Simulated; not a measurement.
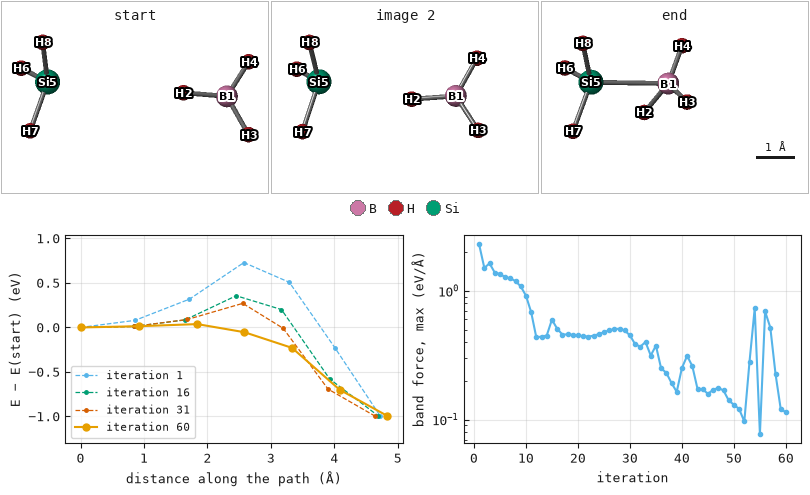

NEB run on BSiH$_{6}$ (multiplicity 2), made up at the start of BH3 and SiH3. Images are numbered from 0 (start) to 6 (end). The plot follows the band through its iterations. The picture is a ball-and-stick view, seen at a tilt.

The calculation used UKS PBE0/def2-SVP. Set-up: 5 movable images; climbing image; force threshold 0.03 eV/Å; iteration limit 60; optimiser FIRE; starting path through a guess of the saddle point.

Did the band converge, and can the barrier be trusted?

The result isn't final. The band hadn't converged when the run stopped after 60 iterations. The largest component of the band force went from 2.3 to 0.11 eV/Å. The barrier read from it is provisional, though the highest image hardly moved in the last two iterations. The first iteration put the highest image at 0.73 eV. The highest point, image 2, lies 0.04 eV above the start and 1.03 eV above the end; the end is at −0.99 eV relative to the start.

Limits of the set-up: the start holds two separate molecules, 3.8 Å apart at their closest, whose relative position is a soft coordinate and is computed without a dispersion correction.

The PBE0/def2-SVP path search behind this (8 atoms in its input) lasted 10 min of wall time on one thread of AMD EPYC 7R43 (Zen 3), with a peak memory of 0.15 GiB. Command: `dft run input.yaml --threads 1 --pin off --max-ram 2048MiB --backend cpu --events-out ev --progress --plain --runs-dir out`. The host was shared, so the time is rough. The program was a development build.
